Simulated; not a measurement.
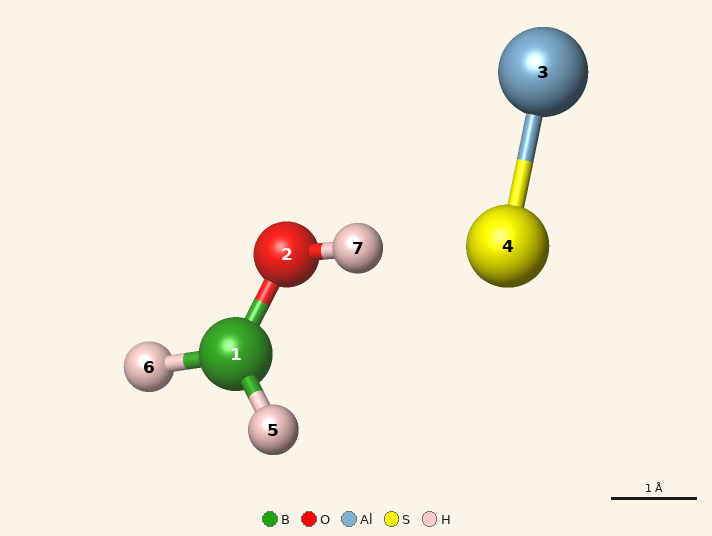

Charge −1, singlet. Computed geometry: PBE0-D4/def2-TZVPD optimisation. No frequency run is at hand to confirm it as a minimum.

List the bonds and their lengths.

| bond | length (Å) |
| --- | --- |
| B1–O2 | 1.330 |
| B1–H5 | 1.206 |
| B1–H6 | 1.211 |
| O2–H7 | 1.001 |
| Al3–S4 | 2.111 |

Cost: the PBE0-D4/def2-TZVPD run behind this (7 atoms in its input) took 38 s of wall time on 2 threads of AMD EPYC 7B13. The host was shared with other jobs. The program was a development build.
